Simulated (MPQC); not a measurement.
# HCl (hydrogen chloride) at PBE0/def2-TZVPPD

What is the electronic atomisation energy of HCl (hydrogen chloride) at PBE0/def2-TZVPPD? 

Program for the calculation: MPQC 2.3.1.

14 further runs of the same task are left out: 3 that didn't finish, 11 set aside as unsound or not needed.

### Step 1. The system as given

The species is HCl (2 atoms), meant as a singlet with charge 0. As SMILES, `Cl`. The shape is that of a PBE0-D4/def2-TZVP optimisation.

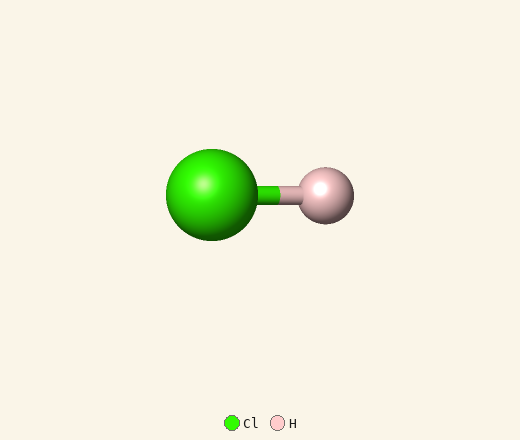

The structure, seen from a chosen angle (chlorine green, hydrogen pink).

### Step 2. The energy at PBE0/def2-TZVPPD

input.in reads:

```
molecule<Molecule>: (
  symmetry = c1
  unit = angstrom
  { atoms geometry } = {
    Cl [ 0.546000    -0.178500     0.280800 ]
    H  [ -0.546000     0.178500    -0.280800 ]
  }
)
basis<GaussianBasisSet>: (
  name = "def2-TZVPPD"
  molecule = $:molecule
  basisdir = "."
  puream = yes
)
mpqc: (
  checkpoint = no
  savestate = no
  restart = no
  do_energy = yes
  do_gradient = no
  optimize = no
  mole<CLKS>: (
    molecule = $:molecule
    basis = $:basis
    total_charge = 0
    memory = 1000000000
    print_evals = yes
    print_npa = yes
    maxiter = 120
    value_accuracy = 1e-08
    functional<SumDenFunctional>: (
      a0 = 0.25
      coefs = [ 0.75 1 ]
      funcs: [ <PBEXFunctional>: () <PBECFunctional>: () ]
    )
    integrator<RadialAngularIntegrator>: ( grid = xfine )
    guess_wavefunction<ExtendedHuckelWfn>: (
      molecule = $:molecule
      total_charge = 0
      multiplicity = 1
      basis<GaussianBasisSet>: (
        name = "STO-3G"
        molecule = $:molecule
      )
    )
  )
)
```

The basis set def2-TZVPPD is read from a file made from the Basis Set Exchange's data (not shown).

Command:

```sh
$ mpqc input.in > input.out
```

Standard output (excerpt; [...] marks lines left out):

```text
MPQC: Massively Parallel Quantum Chemistry
[...]
  CLSCF::init: total charge = 0
[...]
  nbasis = 68
[...]
  Integrated electron density error = 0.000002126098
  iter     1 energy = -459.4606756121 delta = 8.69398e-02
  Integrated electron density error = 0.000001810299
  iter     2 energy = -460.6141228842 delta = 3.59154e-02
[...]
  Integrated electron density error = -0.000000000872
  iter     7 energy = -460.6667073463 delta = 3.02680e-05
  Integrated electron density error = -0.000000000479
  iter     8 energy = -460.6667073479 delta = 1.84300e-06
  Integrated electron density error = -0.000000000479
  iter     9 energy = -460.6667073484 delta = 4.87218e-07
  Integrated electron density error = -0.000000000466
  iter    10 energy = -460.6667073484 delta = 3.31795e-08
[...]
  LUMO is    10   A =  -0.004228
  total scf energy = -460.6667073484
Value of the MolecularEnergy: -460.6667073484
[...]
        symmetry = c1
[...]
```

Wall time 7.5 s (1 thread of Arm Neoverse V1, shared host); peak memory 0.27 GiB.

### Step 3. The Cl atom, same level

mol.in reads:

```
% Cl
molecule<Molecule>: (
   symmetry = c1
   unit = angstrom
   { atoms geometry } = {
      Cl [ 0.000000       0.000000       0.000000 ]
   }
)
basis<GaussianBasisSet>: (
   name = "def2-TZVPPD"
   molecule = $:molecule
   basisdir = "."
   puream = yes
)
mpqc: (
   checkpoint = no
   savestate = no
   restart = no
   do_energy = yes
   do_gradient = no
   optimize = no
   mole<UKS>: (
      molecule = $:molecule
      basis = $:basis
      total_charge = 0
      multiplicity = 2
      memory = 1000000000
      print_evals = yes
      print_npa = yes
      maxiter = 120
      value_accuracy = 1e-08
      functional<SumDenFunctional>: (
         a0 = 0.25
         coefs = [ 0.75 1 ]
         funcs: [ <PBEXFunctional>: () <PBECFunctional>: () ]
      )
      integrator<RadialAngularIntegrator>: ( grid = xfine )
      guess_wavefunction<HSOSHF>: (
         molecule = $:molecule
         total_charge = 0
         multiplicity = 2
         memory = 1000000000
         value_accuracy = 1e-3
         basis<GaussianBasisSet>: (
            name = "STO-3G"
            molecule = $:molecule
         )
         guess_wavefunction<ExtendedHuckelWfn>: (
            molecule = $:molecule
            total_charge = 0
            multiplicity = 2
            basis<GaussianBasisSet>: (
               name = "STO-3G"
               molecule = $:molecule
            )
         )
      )
   )
)
```

The basis set def2-TZVPPD is read from a file made from the Basis Set Exchange's data (not shown).

Command:

```sh
$ mpqc -o mol.out mol.in
```

Standard output (excerpt; [...] marks lines left out):

```text
MPQC: Massively Parallel Quantum Chemistry
[...]
      HSOSSCF::init: total charge = 0
[...]
      iter     1 energy = -428.0548552634 delta = 8.99082e-01
[...]
  Integrated electron density error = -0.000001054085
  iter     1 energy = -459.5928969416 delta = 1.20413e-01
  Integrated electron density error = -0.000000873504
  iter     2 energy = -459.9876735396 delta = 3.26004e-02
[...]
  Integrated electron density error = -0.000000000275
  iter    16 energy = -459.9980168339 delta = 2.63417e-07
  Integrated electron density error = -0.000000000269
  iter    17 energy = -459.9980168339 delta = 2.15690e-07
  Integrated electron density error = -0.000000000264
  iter    18 energy = -459.9980168340 delta = 7.36132e-08
  Integrated electron density error = -0.000000000263
  iter    19 energy = -459.9980168340 delta = 3.31398e-08
[...]
  <S^2>      = 0.754125
  total scf energy = -459.9980168340
Value of the MolecularEnergy: -459.9980168340
[...]
        symmetry = c1
[...]
        nbasis = 51
[...]
      nalpha = 9
      nbeta = 8
[...]
```

It took 8.7 s on 1 thread of Arm Neoverse V1, shared host; peak memory 0.21 GiB.

### Step 4. The H atom at the same level

input.in reads:

```
% emacs should use -*- KeyVal -*- mode
molecule<Molecule>: (
    symmetry = c1
    unit = angstrom
    { atoms geometry } = {
        H  [ 0.000000 0.000000 0.000000 ]
    }
)
basis<GaussianBasisSet>: (
    name = "def2-TZVPPD"
    molecule = $:molecule
    basisdir = "."
    puream = yes
)
mpqc: (
    checkpoint = no
    savestate = no
    restart = no
    do_energy = yes
    do_gradient = no
    optimize = no
    mole<UKS>: (
        molecule = $:molecule
        basis = $:basis
        total_charge = 0
        multiplicity = 2
        memory = 1000000000
        print_evals = yes
        print_npa = yes
        maxiter = 120
        value_accuracy = 1e-08
        functional<SumDenFunctional>: (
            a0 = 0.25
            coefs = [ 0.75 1 ]
            funcs: [ <PBEXFunctional>: () <PBECFunctional>: () ]
        )
        integrator<RadialAngularIntegrator>: ( grid = xfine )
        guess_wavefunction<HSOSHF>: (
            molecule = $:molecule
            total_charge = 0
            multiplicity = 2
            memory = 1000000000
            value_accuracy = 1e-3
            basis<GaussianBasisSet>: (
                name = "STO-3G"
                molecule = $:molecule
            )
            guess_wavefunction<ExtendedHuckelWfn>: (
                molecule = $:molecule
                total_charge = 0
                multiplicity = 2
                basis<GaussianBasisSet>: (
                    name = "STO-3G"
                    molecule = $:molecule
                )
            )
        )
    )
)
```

The basis set def2-TZVPPD is read from a file made from the Basis Set Exchange's data (not shown).

Run the same way, it converges to -0.50104 Eh (log not shown).

### Step 5. Results

At PBE0/def2-TZVPPD:

| quantity | value |
| --- | --- |
| molecule: total energy | -460.66671 Eh |
| molecule: HOMO energy | -9.50 eV |
| molecule: LUMO energy | -0.12 eV |
| molecule: HOMO–LUMO gap | 9.39 eV |
| Cl atom: total energy | -459.99802 Eh |
| Cl atom: ⟨S²⟩ | 0.754 |
| H atom: total energy | -0.50104 Eh |
| H atom: ⟨S²⟩ | 0.750 |
| electronic atomisation energy | 4.562 eV |

What this shows: Taking the molecule apart into free atoms costs 4.56 eV (440 kJ/mol), before zero-point energy and without spin-orbit coupling.
